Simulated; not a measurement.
## Geometry relaxation, with input and output: SnCl3 (charge −1)

SnCl3, charge −1, computed with RHF/def2-SVPD.

Figures and captions count atoms from 1; the log counts them from 0 in places.

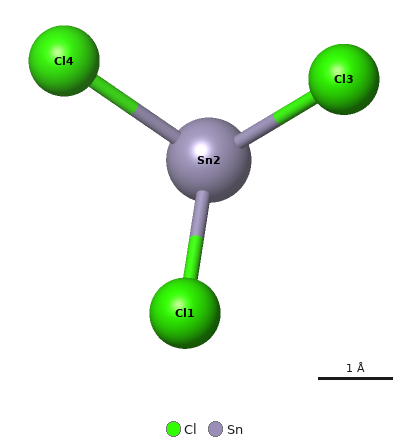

Figure 1. The input geometry (ball-and-stick view, seen on its broad side; atoms are numbered from 1 in the order of the input). Sticks mark near contacts. Bond lengths as drawn: Cl–Sn 2.54 Å.

Input file
```yaml
crystal:
  periodic: [false, false, false]
  atoms:
    - { symbol: Cl, position_ang: [-1.1794474, -1.88522999, -0.63105079] }
    - { symbol: Sn, position_ang: [-0.00192217, -0.00111126, 0.60387748] }
    - { symbol: Cl, position_ang: [-1.04329137, 1.96698883, -0.62236096] }
    - { symbol: Cl, position_ang: [2.22478093, -0.07713759, -0.61988573] }
total_charge: -1
basis:
  gaussian: { orbitals: def2-SVPD }
hamiltonian:
  xc: hf
relax:
  f_tol: 0.002
  max_steps: 150
```

Run as:
```bash
dft run input.yaml --threads 2 --pin off --max-ram 5120MiB --backend cpu --events-out ev --progress --plain --runs-dir out
```

What the program printed
```
The last accepted step is kept in [file] (removed where the run ends without a failure and the disk answers)
Engine: dft, aarch64-unknown-linux-gnu
Functional definition: HF
  exchange = exact_x
  correlation = 0
1249 factors; integrals over basis functions are off by at most 1.0e-4 eV
mean field evaluation 1: about -43310.8168 eV, gradient 1.7e1 eV
mean field evaluation 2: about -43310.9133 eV, gradient 1.7e1 eV
mean field evaluation 4: about -43312.0148 eV, gradient 1.1e0 eV
mean field evaluation 8: about -43312.0324 eV, gradient 2.9e-4 eV
mean field -43312.03237323 eV, -1591.6878317662 hartree, gradient 3.0e-5 eV, S^2 0.000000; 0 other end points of the search recorded, 0 dependent functions left out
the calculation of the forces begins
reference -43312.03237323 eV, -1591.6878317662 hartree; 37, 37 occupied and 76, 76 virtual orbitals, 1249 factors
relax step   1: F+E_penalty+E_count = -43312.03237323 eV  Δ(F+E_penalty+E_count) = +0.000e0 eV  max|allowed force component| = 1.642e-1 eV/Å  Δτ_max = 0.0000 Å  (34 SCF iters, accepted)
these checks for a lower state are left out or cut short: starts, cluster_reference, orbital_swaps, neighbouring_geometries, increment
1249 factors; integrals over basis functions are off by at most 1.0e-4 eV
mean field evaluation 16: about -43312.0399 eV, gradient 1.1e-2 eV
mean field -43312.03990103 eV, -1591.6881084078 hartree, gradient 9.4e-6 eV, S^2 0.000000; 0 other end points of the search recorded, 0 dependent functions left out
the calculation of the forces begins
reference -43312.03990103 eV, -1591.6881084078 hartree; 37, 37 occupied and 76, 76 virtual orbitals, 1249 factors
relax step   2: F+E_penalty+E_count = -43312.03990103 eV  Δ(F+E_penalty+E_count) = -7.528e-3 eV  max|allowed force component| = 1.905e-1 eV/Å  Δτ_max = 0.0701 Å  (37 SCF iters, accepted)
these checks for a lower state are left out or cut short: starts, cluster_reference, orbital_swaps, neighbouring_geometries, increment
1249 factors; integrals over basis functions are off by at most 1.0e-4 eV
mean field -43312.04020144 eV, -1591.6881194475 hartree, gradient 9.6e-6 eV, S^2 0.000000; 0 other end points of the search recorded, 0 dependent functions left out
the calculation of the forces begins
reference -43312.04020144 eV, -1591.6881194475 hartree; 37, 37 occupied and 76, 76 virtual orbitals, 1249 factors
relax step   3: F+E_penalty+E_count = -43312.04020144 eV  Δ(F+E_penalty+E_count) = -3.004e-4 eV  max|allowed force component| = 1.391e-1 eV/Å  Δτ_max = 0.0208 Å  (38 SCF iters, accepted)
these checks for a lower state are left out or cut short: starts, cluster_reference, orbital_swaps, neighbouring_geometries, increment
1249 factors; integrals over basis functions are off by at most 1.0e-4 eV
mean field evaluation 32: about -43312.0415 eV, gradient 8.2e-1 eV
mean field -43312.04355816 eV, -1591.6882428049 hartree, gradient 9.6e-6 eV, S^2 0.000000; 0 other end points of the search recorded, 0 dependent functions left out
the calculation of the forces begins
reference -43312.04355816 eV, -1591.6882428049 hartree; 37, 37 occupied and 76, 76 virtual orbitals, 1249 factors
relax step   4: F+E_penalty+E_count = -43312.04355816 eV  Δ(F+E_penalty+E_count) = -3.357e-3 eV  max|allowed force component| = 6.146e-3 eV/Å  Δτ_max = 0.0239 Å  (38 SCF iters, accepted)
these checks for a lower state are left out or cut short: starts, cluster_reference, orbital_swaps, neighbouring_geometries, increment
1249 factors; integrals over basis functions are off by at most 1.0e-4 eV
mean field -43312.04357368 eV, -1591.6882433753 hartree, gradient 9.7e-6 eV, S^2 0.000000; 0 other end points of the search recorded, 0 dependent functions left out
the calculation of the forces begins
reference -43312.04357368 eV, -1591.6882433753 hartree; 37, 37 occupied and 76, 76 virtual orbitals, 1249 factors
relax step   5: F+E_penalty+E_count = -43312.04357368 eV  Δ(F+E_penalty+E_count) = -1.552e-5 eV  max|allowed force component| = 3.494e-4 eV/Å  Δτ_max = 0.0018 Å  (38 SCF iters, accepted)
1249 factors; integrals over basis functions are off by at most 1.0e-4 eV
mean field evaluation 64: about -43312.0436 eV, gradient 2.5e-4 eV
```

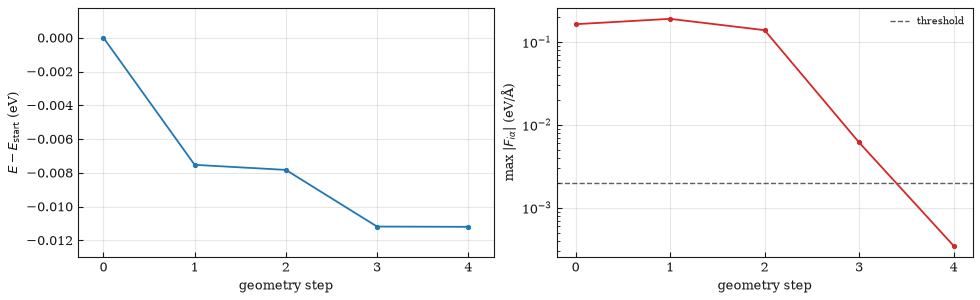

Figure 2. Progress of the relaxation, step by step (the first geometry is step 0 here and step 1 in the log).

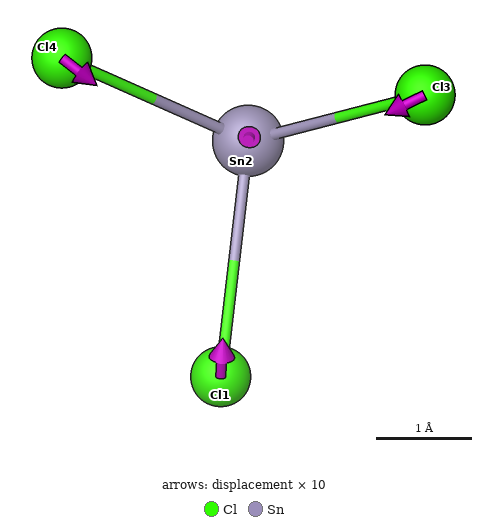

Figure 3. The starting structure with the displacements as pink arrows, magnified 10 times (ball-and-stick view, seen at a tilt). The two geometries are laid on each other by the best rigid fit. The energy falls by 0.011 eV in 4 geometry steps. Largest force component: 0.16 eV/Å at the start, 0.00035 eV/Å at the end. The largest moves after the best rigid fit, 0.049 Å, are those of Cl1, Cl3 and Cl4. Largest moves by element: Cl 0.049 Å, Sn 0.031 Å. Among the contacts that change: Cl1–Sn2 2.542 → 2.521 Å. (Atoms are counted from 1 in the order of the input.)

```
mean field -43312.04357368 eV, -1591.6882433753 hartree, gradient 9.7e-6 eV, S^2 0.000000; 1 other end points of the search recorded, 0 dependent functions left out
the calculation of the forces begins
reference -43312.04357368 eV, -1591.6882433753 hartree; 37, 37 occupied and 76, 76 virtual orbitals, 1249 factors
Total energy: -43312.04357368 eV, -1591.6882433753 hartree
Atom 0 at    -1.154270    -1.844976    -0.641368 Å, force     0.000143     0.000229     0.000117 eV/Å
Atom 1 at    -0.001991    -0.001197     0.635270 Å, force     0.000003     0.000001    -0.000349 eV/Å
Atom 2 at    -1.020970     1.925086    -0.632875 Å, force     0.000128    -0.000241     0.000116 eV/Å
Atom 3 at     2.177351    -0.075403    -0.630447 Å, force    -0.000274     0.000010     0.000117 eV/Å
Dipole moment:    -0.001775    -0.001822     0.836670 e Å
```

Trajectory as extended XYZ (Å, eV, eV/Å), 5 frames, from step=1 to step=5
```
4
Properties=species:S:1:pos:R:3:forces:R:3 step=1 energy=-43312.03237
Cl   -1.1794   -1.8852   -0.6311    0.0870   0.1392   0.0115
Sn   -0.0019   -0.0011    0.6039    0.0001   0.0000  -0.0331
Cl   -1.0433    1.9670   -0.6224    0.0770  -0.1450   0.0109
Cl    2.2248   -0.0771   -0.6199   -0.1642   0.0058   0.0107
4
Properties=species:S:1:pos:R:3:forces:R:3 step=2 energy=-43312.03990
Cl   -1.1438   -1.8282   -0.6503   -0.0051  -0.0081   0.0634
Sn   -0.0021   -0.0013    0.6623    0.0004   0.0004  -0.1905
Cl   -1.0117    1.9076   -0.6419   -0.0045   0.0081   0.0635
Cl    2.1576   -0.0747   -0.6395    0.0092  -0.0005   0.0635
4
Properties=species:S:1:pos:R:3:forces:R:3 step=3 energy=-43312.04020
Cl   -1.1426   -1.8263   -0.6434   -0.0640  -0.1024  -0.0467
Sn   -0.0020   -0.0012    0.6415   -0.0003  -0.0003   0.1391
Cl   -1.0106    1.9056   -0.6350   -0.0566   0.1069  -0.0462
Cl    2.1553   -0.0746   -0.6326    0.1209  -0.0042  -0.0461
4
Properties=species:S:1:pos:R:3:forces:R:3 step=4 energy=-43312.04356
Cl   -1.1552   -1.8464   -0.6410    0.0033   0.0052   0.0002
Sn   -0.0020   -0.0012    0.6341    0.0000   0.0000  -0.0006
Cl   -1.0218    1.9266   -0.6325    0.0029  -0.0054   0.0002
Cl    2.1791   -0.0755   -0.6300   -0.0061   0.0002   0.0002
4
Properties=species:S:1:pos:R:3:forces:R:3 step=5 energy=-43312.04357
Cl   -1.1543   -1.8450   -0.6414    0.0001   0.0002   0.0001
Sn   -0.0020   -0.0012    0.6353    0.0000   0.0000  -0.0003
Cl   -1.0210    1.9251   -0.6329    0.0001  -0.0002   0.0001
Cl    2.1774   -0.0754   -0.6304   -0.0003   0.0000   0.0001
```

Results in brief

```tsv
quantity	value
outcome	converged
total energy	−43312.0436 eV
SCF solution under orbital rotations	stable
largest force (length of the vector) at the end	under 0.001 eV/Å
hardware	2 threads of Arm Neoverse V1, 24 GiB of memory available, shared host
wall time	14 s (CPU time 26 s)
peak memory	0.28 GiB
```
